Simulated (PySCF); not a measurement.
**CH5F2NSi: core binding energies at several levels of theory**

How much do the core binding energies of CH5F2NSi (`CN[SiH](F)F`) depend on the level of theory, and what does each level cost?

Computed with PySCF 2.14.0, with density-fitted response routines of our own, on a single molecule in the gas phase. Atoms count from 0, in the outputs and in this text.

### Step 1. The starting structure

10 atoms, charge 0, multiplicity 1; geometry from: GFN2-xTB. The atoms were then displaced at random by about 0.01 Å, so the start is not that level's minimum.

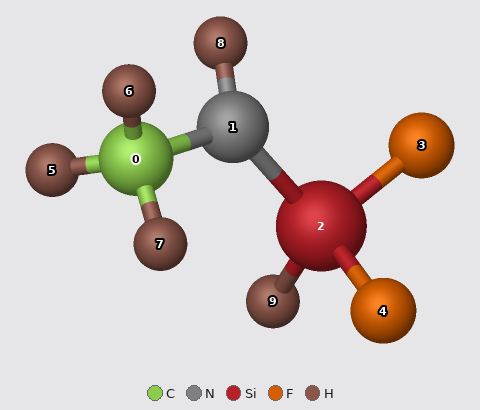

As it starts; carbon green, nitrogen grey, silicon red, fluorine orange, hydrogen brown, atoms numbered; sticks join atoms by distance.

### Step 2. Optimising the geometry at PBE0-D3(BJ)/def2-SVP

What the job is given:

```
{"job": {"xc": "PBE0", "basis": "def2-SVP", "d3": "d3bj", "grid": 1, "shake": 0.01, "kind": "geom"}, "charge": 0, "multiplicity": 1}
C      1.400430     0.321020    -0.130020
N      0.180080    -0.044030     0.583360
Si    -1.356200    -0.317490    -0.129830
F     -2.323740    -0.435720     1.095860
F     -1.754560     1.002920    -0.919680
H      1.951080    -0.514050    -0.481450
H      2.027890     0.952110     0.508840
H      1.109410     0.944390    -1.004630
H      0.397070    -0.509660     1.468830
H     -1.581030    -1.420410    -1.012340
```

Started as:

```bash
OMP_NUM_THREADS=1 python probes_run.py task.json out
```

The driver reads the jobs from task.json and runs them one after another.

What it wrote:

```text
step   0  E = -584.44358817  max force = 0.035198
step   1  E = -584.44852969  max force = 0.010099
step   2  E = -584.45004803  max force = 0.002283
step   3  E = -584.45015584  max force = 0.001349
step   4  E = -584.45018487  max force = 0.001132
step   5  E = -584.45020188  max force = 0.000900
step   6  E = -584.45022322  max force = 0.000777
step   7  E = -584.45023264  max force = 0.000709
step   8  E = -584.45023893  max force = 0.000282
optimisation converged
```

Run time: 30 s. Hardware: 1 thread of Arm Neoverse V1, shared host; peak memory 0.4 GiB.

Relaxation path:

```tsv
step	energy from step 0 (eV)	largest force component (eV/Å)
0	0.0000	1.8100
1	-0.1345	0.5193
2	-0.1758	0.1174
3	-0.1787	0.0694
4	-0.1795	0.0582
5	-0.1800	0.0463
6	-0.1805	0.0400
7	-0.1808	0.0365
8	-0.1810	0.0145
```

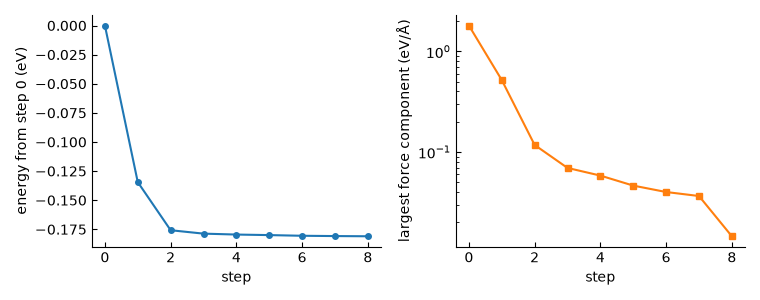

Energy and force, step by step.

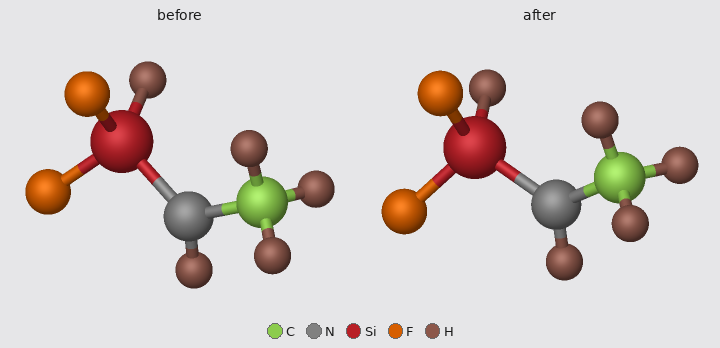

Before and after, at one scale.

Distances of close pairs at the start and the end, largest changes first:

```tsv
bond	before (Å)	after (Å)	change (Å)
Si2–H9	1.430	1.478	+0.048
Si2–F3	1.566	1.613	+0.047
C0–H5	1.060	1.105	+0.045
Si2–F4	1.589	1.615	+0.026
N1–Si2	1.716	1.696	-0.020
C0–N1	1.460	1.445	-0.015
C0–H7	1.113	1.100	-0.013
N1–H8	1.024	1.013	-0.010
```

The next job starts from the end point, and lists it.

```tsv
at the end point	value
point group (found at 0.08 Å tolerance)	C1
rotational constants (GHz, main isotopes)	6.273, 2.897, 2.181
dipole moment (D)	2.68
```

### Step 3. Core holes by ΔSCF: SCAN, X2C

What the job is given:

```
{"job": {"kind": "xps"}, "charge": 0, "multiplicity": 1}
C      1.338615     0.336003    -0.369423
N      0.304455    -0.158162     0.510542
Si    -1.341708    -0.314089     0.133381
F     -2.153784    -0.320695     1.527343
F     -1.783177     0.962986    -0.751051
H      2.003889    -0.460108    -0.750508
H      1.967823     1.091235     0.130202
H      0.881696     0.831516    -1.238554
H      0.624102    -0.494305     1.411626
H     -1.794446    -1.499855    -0.624767
```

Level: delta-SCF UKS SCAN, pcX-2 on the ionised atom, pcseg-1 elsewhere, spin-free X2C.

What it wrote:

```text
ground state, core basis on atom 0 (C), 130 functions
  cycle   1  E = -585.71015238  |g| = 7.52e-01
  cycle   2  E = -585.52890905  |g| = 1.28e+00
  cycle   3  E = -585.81010520  |g| = 7.96e-02
  cycle   4  E = -585.81089322  |g| = 4.81e-02
  cycle   5  E = -585.81137763  |g| = 9.39e-03
  cycle   6  E = -585.81139606  |g| = 3.51e-03
  cycle   7  E = -585.81139758  |g| = 7.13e-04
  cycle   8  E = -585.81139952  |g| = 1.02e-04
  E(ground) = -585.83854689 Eh
hole in C 1s of atom 0
  cycle   1  E = -574.52693554  |g| = 1.50e+00
  cycle   2  E = -573.90792728  |g| = 1.79e+00
  cycle   3  E = -575.03304704  |g| = 3.32e-01
  cycle   4  E = -575.06343323  |g| = 1.83e-01
  cycle   5  E = -575.07291289  |g| = 5.86e-02
  cycle   6  E = -575.07399504  |g| = 1.31e-02
  cycle   7  E = -575.07405200  |g| = 8.78e-03
  cycle   8  E = -575.07408635  |g| = 2.72e-03
  cycle   9  E = -575.07409333  |g| = 1.51e-03
  cycle  10  E = -575.07409525  |g| = 1.24e-03
  cycle  11  E = -575.07409456  |g| = 1.24e-04
  E(ion) = -575.10045961 Eh   <S^2> = 0.7703   hole on atom = 1.000   binding energy = 292.198 eV
ground state, core basis on atom 1 (N), 130 functions
  cycle   1  E = -585.82699957  |g| = 7.47e-02
  cycle   2  E = -585.82694011  |g| = 2.81e-02
  cycle   3  E = -585.82691107  |g| = 3.11e-02
  cycle   4  E = -585.82710293  |g| = 4.17e-03
  cycle   5  E = -585.82710556  |g| = 7.53e-04
  cycle   6  E = -585.82710589  |g| = 1.59e-04
  E(ground) = -585.85285968 Eh
hole in N 1s of atom 1
  cycle   1  E = -570.23684099  |g| = 1.86e+00
  cycle   2  E = -569.62119403  |g| = 2.07e+00
  cycle   3  E = -570.88125654  |g| = 4.09e-01
  cycle   4  E = -570.91524735  |g| = 2.52e-01
  cycle   5  E = -570.93454678  |g| = 5.39e-02
  cycle   6  E = -570.93550698  |g| = 7.30e-03
  cycle   7  E = -570.93552973  |g| = 3.51e-03
  cycle   8  E = -570.93553662  |g| = 1.33e-03
  cycle   9  E = -570.93553626  |g| = 8.26e-04
  cycle  10  E = -570.93553749  |g| = 3.52e-04
  E(ion) = -570.96077378 Eh   <S^2> = 0.7646   hole on atom = 1.000   binding energy = 405.234 eV
ground state, core basis on atom 2 (Si), 141 functions
  cycle   1  E = -585.92911324  |g| = 2.94e-01
  cycle   2  E = -585.92924063  |g| = 6.89e-02
  cycle   3  E = -585.92916792  |g| = 6.58e-02
  cycle   4  E = -585.92977672  |g| = 1.94e-02
  cycle   5  E = -585.92983408  |g| = 1.52e-03
  cycle   6  E = -585.92983569  |g| = 4.18e-04
  E(ground) = -585.91555307 Eh
hole in Si 1s of atom 2
  cycle   1  E = -516.93463308  |g| = 4.35e+00
  cycle   2  E = -516.99326322  |g| = 2.21e+00
  cycle   3  E = -517.47981095  |g| = 1.06e+00
  cycle   4  E = -517.91553846  |g| = 3.74e-01
  cycle   5  E = -517.95626073  |g| = 1.06e-01
  cycle   6  E = -517.96015691  |g| = 5.30e-02
  cycle   7  E = -517.96112752  |g| = 2.11e-02
  cycle   8  E = -517.96132568  |g| = 4.09e-03
  cycle   9  E = -517.96133235  |g| = 1.41e-03
  cycle  10  E = -517.96133330  |g| = 3.66e-04
  E(ion) = -517.95694310 Eh   <S^2> = 0.7521   hole on atom = 1.000   binding energy = 1849.248 eV
hole in Si 2p of atom 2
  cycle   1  E = -581.60465236  |g| = 1.24e+00
  cycle   2  E = -581.46725081  |g| = 1.17e+00
  cycle   3  E = -581.82507117  |g| = 4.62e-01
  cycle   4  E = -581.90372591  |g| = 1.03e-01
  cycle   5  E = -581.90686452  |g| = 3.30e-02
  cycle   6  E = -581.90727061  |g| = 1.63e-02
  cycle   7  E = -581.90736465  |g| = 7.07e-03
  cycle   8  E = -581.90738616  |g| = 1.83e-03
  cycle   9  E = -581.90738682  |g| = 2.88e-04
  E(ion) = -581.90522032 Eh   <S^2> = 0.7515   hole on atom = 1.003   binding energy = 109.127 eV
  2p3/2 = 108.982 eV   2p1/2 = 109.613 eV
ground state, core basis on atom 3 (F), 130 functions
  cycle   1  E = -585.85761385  |g| = 1.26e-01
  cycle   2  E = -585.85686019  |g| = 9.42e-02
  cycle   3  E = -585.85746802  |g| = 6.81e-02
  cycle   4  E = -585.85810373  |g| = 4.86e-03
  cycle   5  E = -585.85810908  |g| = 8.56e-04
  cycle   6  E = -585.85810833  |g| = 3.31e-04
  E(ground) = -585.88832046 Eh
hole in F 1s of atom 3
  cycle   1  E = -559.50905617  |g| = 2.58e+00
  cycle   2  E = -559.44752168  |g| = 2.12e+00
  cycle   3  E = -560.34563226  |g| = 3.73e-01
  cycle   4  E = -560.34785087  |g| = 3.18e-01
  cycle   5  E = -560.39433668  |g| = 3.71e-02
  cycle   6  E = -560.39481064  |g| = 2.21e-02
  cycle   7  E = -560.39498224  |g| = 6.10e-03
  cycle   8  E = -560.39499404  |g| = 2.07e-03
  cycle   9  E = -560.39499708  |g| = 5.79e-04
  cycle  10  E = -560.39499614  |g| = 1.37e-04
  E(ion) = -560.43200029 Eh   <S^2> = 0.7567   hole on atom = 1.000   binding energy = 692.702 eV
```

It took 24 s on 1 thread of Arm Neoverse V1, shared host; peak memory 0.43 GiB.

Binding energies by hole, beside the orbital energy of the ground state; the difference holds orbital relaxation and, for a density functional, its self-interaction error:

```tsv
hole	stands for	environment	ΔSCF (eV; 2p as the shell's mean)	−ε (eV)	⟨S²⟩
C1s on C0	C0	methyl carbon bonded to N	292.20	274.7	0.770
N1s on N1	N1	nitrogen bonded to C, Si, H	405.23	386.1	0.765
Si1s on Si2	Si2	silicon bonded to 2 F, N, H	1849.25	1795.3	0.752
Si2p on Si2	Si2	silicon bonded to 2 F, N, H	109.19	97.8	0.752
F1s on F3	F3, F4	fluorine bonded to Si	692.70	666.6	0.757
```

Each hole run stands for the others of its class of like atoms.

With the spin-orbit splitting: Si2 2p3/2 108.98, 2p1/2 109.61 eV. The table gives each 2p level as the mean over the whole 2p shell (two parts 2p3/2, one part 2p1/2), which differs a little from the single hole in the log.

### Step 4. X-ray photoelectron lines: B3LYP, X2C

Same as in step 3 but for these lines:

```diff
@@ -1,2 +1,2 @@
-{"job": {"kind": "xps"}, "charge": 0, "multiplicity": 1}
+{"job": {"kind": "xps", "xc": "B3LYP"}, "charge": 0, "multiplicity": 1}
 C      1.338615     0.336003    -0.369423
```

With the program's defaults for keys left out, this is: delta-SCF UKS B3LYP, pcX-2 on the ionised atom, pcseg-1 elsewhere, spin-free X2C.

What it wrote:

```text
ground state, core basis on atom 0 (C), 130 functions
  cycle   1  E = -585.82946977  |g| = 7.28e-01
  cycle   2  E = -585.70652851  |g| = 1.14e+00
  cycle   3  E = -585.92418006  |g| = 5.11e-02
  cycle   4  E = -585.92447774  |g| = 3.24e-02
  cycle   5  E = -585.92469333  |g| = 6.65e-03
  cycle   6  E = -585.92470356  |g| = 2.27e-03
  cycle   7  E = -585.92470365  |g| = 2.29e-04
  E(ground) = -585.92522850 Eh
hole in C 1s of atom 0
  cycle   1  E = -574.64330140  |g| = 1.51e+00
  cycle   2  E = -574.20462291  |g| = 1.68e+00
  cycle   3  E = -575.15700703  |g| = 2.64e-01
  cycle   4  E = -575.18062439  |g| = 9.59e-02
  cycle   5  E = -575.18364986  |g| = 2.90e-02
  cycle   6  E = -575.18395893  |g| = 5.92e-03
  cycle   7  E = -575.18396972  |g| = 3.17e-03
  cycle   8  E = -575.18397456  |g| = 9.13e-04
  cycle   9  E = -575.18397647  |g| = 2.38e-04
  E(ion) = -575.18445936 Eh   <S^2> = 0.7600   hole on atom = 1.000   binding energy = 292.271 eV
ground state, core basis on atom 1 (N), 130 functions
  cycle   1  E = -585.93885483  |g| = 5.30e-02
  cycle   2  E = -585.93880720  |g| = 2.37e-02
  cycle   3  E = -585.93880023  |g| = 2.43e-02
  cycle   4  E = -585.93891393  |g| = 1.68e-03
  cycle   5  E = -585.93891501  |g| = 3.65e-04
  E(ground) = -585.93941922 Eh
hole in N 1s of atom 1
  cycle   1  E = -570.35847086  |g| = 1.87e+00
  cycle   2  E = -569.86490902  |g| = 2.01e+00
  cycle   3  E = -571.01701456  |g| = 3.18e-01
  cycle   4  E = -571.04184481  |g| = 1.60e-01
  cycle   5  E = -571.04971512  |g| = 3.44e-02
  cycle   6  E = -571.05010337  |g| = 4.12e-03
  cycle   7  E = -571.05011147  |g| = 1.92e-03
  cycle   8  E = -571.05011266  |g| = 5.48e-04
  cycle   9  E = -571.05011353  |g| = 2.74e-04
  E(ion) = -571.05051843 Eh   <S^2> = 0.7584   hole on atom = 1.000   binding energy = 405.148 eV
ground state, core basis on atom 2 (Si), 141 functions
  cycle   1  E = -586.01516924  |g| = 1.75e-01
  cycle   2  E = -586.01541464  |g| = 6.06e-02
  cycle   3  E = -586.01564237  |g| = 3.68e-02
  cycle   4  E = -586.01585163  |g| = 1.19e-02
  cycle   5  E = -586.01587789  |g| = 7.27e-04
  cycle   6  E = -586.01587741  |g| = 2.26e-04
  E(ground) = -586.01564800 Eh
hole in Si 1s of atom 2
  cycle   1  E = -517.06047880  |g| = 4.39e+00
  cycle   2  E = -517.34706144  |g| = 2.05e+00
  cycle   3  E = -517.80234207  |g| = 8.73e-01
  cycle   4  E = -518.06807856  |g| = 3.26e-01
  cycle   5  E = -518.10238682  |g| = 6.16e-02
  cycle   6  E = -518.10401893  |g| = 1.61e-02
  cycle   7  E = -518.10410174  |g| = 8.11e-03
  cycle   8  E = -518.10412978  |g| = 1.55e-03
  cycle   9  E = -518.10412967  |g| = 2.77e-04
  E(ion) = -518.10388929 Eh   <S^2> = 0.7515   hole on atom = 1.000   binding energy = 1847.973 eV
hole in Si 2p of atom 2
  cycle   1  E = -581.69983129  |g| = 1.23e+00
  cycle   2  E = -581.68006187  |g| = 1.05e+00
  cycle   3  E = -581.95572866  |g| = 3.63e-01
  cycle   4  E = -582.00215789  |g| = 7.49e-02
  cycle   5  E = -582.00387605  |g| = 2.01e-02
  cycle   6  E = -582.00405991  |g| = 5.06e-03
  cycle   7  E = -582.00407097  |g| = 1.48e-03
  cycle   8  E = -582.00407140  |g| = 6.72e-04
  cycle   9  E = -582.00407250  |g| = 1.62e-04
  E(ion) = -582.00382564 Eh   <S^2> = 0.7518   hole on atom = 1.003   binding energy = 109.167 eV
  2p3/2 = 109.030 eV   2p1/2 = 109.659 eV
ground state, core basis on atom 3 (F), 130 functions
  cycle   1  E = -585.97815549  |g| = 8.64e-02
  cycle   2  E = -585.97795523  |g| = 5.47e-02
  cycle   3  E = -585.97817622  |g| = 3.97e-02
  cycle   4  E = -585.97840799  |g| = 3.09e-03
  cycle   5  E = -585.97841033  |g| = 6.96e-04
  cycle   6  E = -585.97840984  |g| = 1.60e-04
  E(ground) = -585.97833799 Eh
hole in F 1s of atom 3
  cycle   1  E = -559.64035351  |g| = 2.60e+00
  cycle   2  E = -559.70371387  |g| = 2.07e+00
  cycle   3  E = -560.51066324  |g| = 2.81e-01
  cycle   4  E = -560.51430377  |g| = 2.12e-01
  cycle   5  E = -560.53309206  |g| = 1.62e-02
  cycle   6  E = -560.53317264  |g| = 8.99e-03
  cycle   7  E = -560.53320295  |g| = 1.89e-03
  cycle   8  E = -560.53320405  |g| = 7.29e-04
  cycle   9  E = -560.53320429  |g| = 1.55e-04
  E(ion) = -560.53289931 Eh   <S^2> = 0.7545   hole on atom = 1.000   binding energy = 692.406 eV
```

It took 27 s on 1 thread of Arm Neoverse V1, shared host; peak memory 0.54 GiB.

Binding energies by hole, beside the orbital energy of the ground state; the difference holds orbital relaxation and, for a density functional, its self-interaction error:

```tsv
hole	stands for	environment	ΔSCF (eV; 2p as the shell's mean)	−ε (eV)	⟨S²⟩
C1s on C0	C0	methyl carbon bonded to N	292.27	278.1	0.760
N1s on N1	N1	nitrogen bonded to C, Si, H	405.15	389.8	0.758
Si1s on Si2	Si2	silicon bonded to 2 F, N, H	1847.97	1804.7	0.752
Si2p on Si2	Si2	silicon bonded to 2 F, N, H	109.24	100.4	0.752
F1s on F3	F3, F4	fluorine bonded to Si	692.41	672.0	0.754
```

Each hole run stands for the others of its class of like atoms.

With the spin-orbit splitting: Si2 2p3/2 109.03, 2p1/2 109.66 eV. The table gives each 2p level as the mean over the whole 2p shell (two parts 2p3/2, one part 2p1/2), which differs a little from the single hole in the log.

### Step 5. Core-electron binding energies: PBE0, X2C

Same as in step 4 but for these lines:

```diff
@@ -1,2 +1,2 @@
-{"job": {"kind": "xps", "xc": "B3LYP"}, "charge": 0, "multiplicity": 1}
+{"job": {"kind": "xps", "xc": "PBE0"}, "charge": 0, "multiplicity": 1}
 C      1.338615     0.336003    -0.369423
```

Method: delta-SCF UKS PBE0, pcX-2 on the ionised atom, pcseg-1 elsewhere, spin-free X2C.

What it wrote:

```text
ground state, core basis on atom 0 (C), 130 functions
  cycle   1  E = -585.38999823  |g| = 6.59e-01
  cycle   2  E = -585.31702540  |g| = 9.51e-01
  cycle   3  E = -585.46778207  |g| = 4.42e-02
  cycle   4  E = -585.46800093  |g| = 2.70e-02
  cycle   5  E = -585.46815315  |g| = 5.39e-03
  cycle   6  E = -585.46815848  |g| = 1.56e-03
  cycle   7  E = -585.46815986  |g| = 2.40e-04
  E(ground) = -585.46853657 Eh
hole in C 1s of atom 0
  cycle   1  E = -574.20902476  |g| = 1.51e+00
  cycle   2  E = -573.90579653  |g| = 1.55e+00
  cycle   3  E = -574.72399918  |g| = 2.50e-01
  cycle   4  E = -574.74608331  |g| = 8.01e-02
  cycle   5  E = -574.74829388  |g| = 2.42e-02
  cycle   6  E = -574.74852283  |g| = 4.93e-03
  cycle   7  E = -574.74853436  |g| = 2.97e-03
  cycle   8  E = -574.74853900  |g| = 1.01e-03
  cycle   9  E = -574.74854032  |g| = 2.21e-04
  E(ion) = -574.74890837 Eh   <S^2> = 0.7632   hole on atom = 1.000   binding energy = 291.696 eV
ground state, core basis on atom 1 (N), 130 functions
  cycle   1  E = -585.48300767  |g| = 7.31e-02
  cycle   2  E = -585.48297965  |g| = 2.23e-02
  cycle   3  E = -585.48295404  |g| = 2.52e-02
  cycle   4  E = -585.48307701  |g| = 2.02e-03
  cycle   5  E = -585.48307880  |g| = 2.79e-04
  E(ground) = -585.48341071 Eh
hole in N 1s of atom 1
  cycle   1  E = -569.91624211  |g| = 1.87e+00
  cycle   2  E = -569.55314983  |g| = 1.90e+00
  cycle   3  E = -570.58019864  |g| = 2.98e-01
  cycle   4  E = -570.60364740  |g| = 1.35e-01
  cycle   5  E = -570.60930743  |g| = 2.99e-02
  cycle   6  E = -570.60960619  |g| = 3.60e-03
  cycle   7  E = -570.60961356  |g| = 1.80e-03
  cycle   8  E = -570.60961597  |g| = 5.89e-04
  cycle   9  E = -570.60961592  |g| = 1.99e-04
  E(ion) = -570.60990113 Eh   <S^2> = 0.7603   hole on atom = 1.000   binding energy = 404.729 eV
ground state, core basis on atom 2 (Si), 141 functions
  cycle   1  E = -585.55886236  |g| = 2.16e-01
  cycle   2  E = -585.55904815  |g| = 5.44e-02
  cycle   3  E = -585.55911593  |g| = 4.47e-02
  cycle   4  E = -585.55947232  |g| = 9.30e-03
  cycle   5  E = -585.55948940  |g| = 7.40e-04
  cycle   6  E = -585.55948822  |g| = 2.23e-04
  E(ground) = -585.55919569 Eh
hole in Si 1s of atom 2
  cycle   1  E = -516.63565354  |g| = 4.38e+00
  cycle   2  E = -517.04604203  |g| = 1.91e+00
  cycle   3  E = -517.44597096  |g| = 7.73e-01
  cycle   4  E = -517.65361407  |g| = 2.78e-01
  cycle   5  E = -517.67873037  |g| = 4.93e-02
  cycle   6  E = -517.67974528  |g| = 1.36e-02
  cycle   7  E = -517.67980991  |g| = 5.90e-03
  cycle   8  E = -517.67982389  |g| = 1.10e-03
  cycle   9  E = -517.67982448  |g| = 2.38e-04
  E(ion) = -517.67954264 Eh   <S^2> = 0.7516   hole on atom = 1.000   binding energy = 1847.099 eV
hole in Si 2p of atom 2
  cycle   1  E = -581.25697114  |g| = 1.23e+00
  cycle   2  E = -581.28813009  |g| = 9.65e-01
  cycle   3  E = -581.52165147  |g| = 3.27e-01
  cycle   4  E = -581.55936330  |g| = 6.41e-02
  cycle   5  E = -581.56061214  |g| = 1.75e-02
  cycle   6  E = -581.56074740  |g| = 5.02e-03
  cycle   7  E = -581.56075796  |g| = 1.37e-03
  cycle   8  E = -581.56075800  |g| = 5.86e-04
  cycle   9  E = -581.56075857  |g| = 1.63e-04
  E(ion) = -581.56046960 Eh   <S^2> = 0.7523   hole on atom = 1.003   binding energy = 108.811 eV
  2p3/2 = 108.675 eV   2p1/2 = 109.301 eV
ground state, core basis on atom 3 (F), 130 functions
  cycle   1  E = -585.52210187  |g| = 1.12e-01
  cycle   2  E = -585.52197331  |g| = 4.84e-02
  cycle   3  E = -585.52199787  |g| = 4.72e-02
  cycle   4  E = -585.52232596  |g| = 2.29e-03
  cycle   5  E = -585.52232791  |g| = 4.51e-04
  E(ground) = -585.52221990 Eh
hole in F 1s of atom 3
  cycle   1  E = -559.20353519  |g| = 2.60e+00
  cycle   2  E = -559.36438020  |g| = 1.96e+00
  cycle   3  E = -560.08365489  |g| = 2.46e-01
  cycle   4  E = -560.08890852  |g| = 1.65e-01
  cycle   5  E = -560.10005847  |g| = 1.25e-02
  cycle   6  E = -560.10011450  |g| = 5.16e-03
  cycle   7  E = -560.10012537  |g| = 1.51e-03
  cycle   8  E = -560.10012570  |g| = 6.76e-04
  cycle   9  E = -560.10012605  |g| = 1.52e-04
  E(ion) = -560.09986214 Eh   <S^2> = 0.7550   hole on atom = 1.000   binding energy = 691.778 eV
```

Wall time 27 s (1 thread of Arm Neoverse V1, shared host); peak memory 0.49 GiB.

The holes in one table. −ε is the ground-state orbital energy:

```tsv
hole	stands for	environment	ΔSCF (eV; 2p as the shell's mean)	−ε (eV)	⟨S²⟩
C1s on C0	C0	methyl carbon bonded to N	291.70	279.4	0.763
N1s on N1	N1	nitrogen bonded to C, Si, H	404.73	391.7	0.760
Si1s on Si2	Si2	silicon bonded to 2 F, N, H	1847.10	1808.5	0.752
Si2p on Si2	Si2	silicon bonded to 2 F, N, H	108.88	101.1	0.752
F1s on F3	F3, F4	fluorine bonded to Si	691.78	674.4	0.755
```

Each hole run stands for the others of its class of like atoms.

With the spin-orbit splitting: Si2 2p3/2 108.68, 2p1/2 109.30 eV. The table gives each 2p level as the mean over the whole 2p shell (two parts 2p3/2, one part 2p1/2), which differs a little from the single hole in the log.

(Part 1 of 3 ends here.)
